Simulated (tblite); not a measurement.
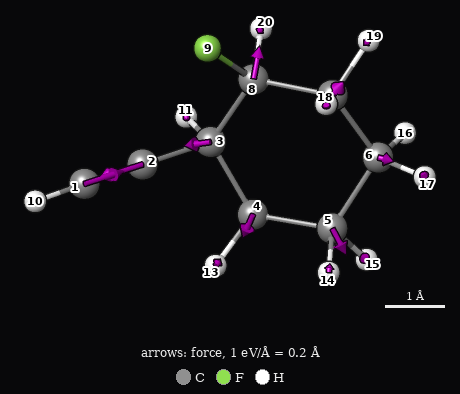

Starting geometry of C$_{8}$H$_{11}$F with the computed forces as purple arrows. Style: ball-and-stick. Shown at a tilt.

Computed with GFN2-xTB geometry optimisation, gas phase in tblite. 

What follows when this structure is relaxed?

It isn't relaxed: the largest force vector, on a C atom, is 4.77 eV/Å. The final displacements have little in common with the starting forces (cosine between the two patterns 0.09). An H atom moves most after the best rigid fit: 1.29 Å. By element the largest moves are H 1.29 Å, F 1.00 Å, C 0.89 Å. Among the contacts that change: C–C 1.460 → 1.536 Å, C–C 1.488 → 1.536 Å, C–H 1.139 → 1.092 Å, C–C 1.239 → 1.196 Å. Among the angles between lasting bonds that change: C–C–C 119.0° → 108.5°, C–C–C 119.6° → 111.2°, C–C–C 118.8° → 110.7°. Groups turn about C–C by about 50°, C–C by about 45°, C–C by about 35°. Over 70 geometry steps the energy falls by 29.9 kcal/mol. The run took 0.84 s on 1 thread of Arm Neoverse N1, with other jobs on the host.
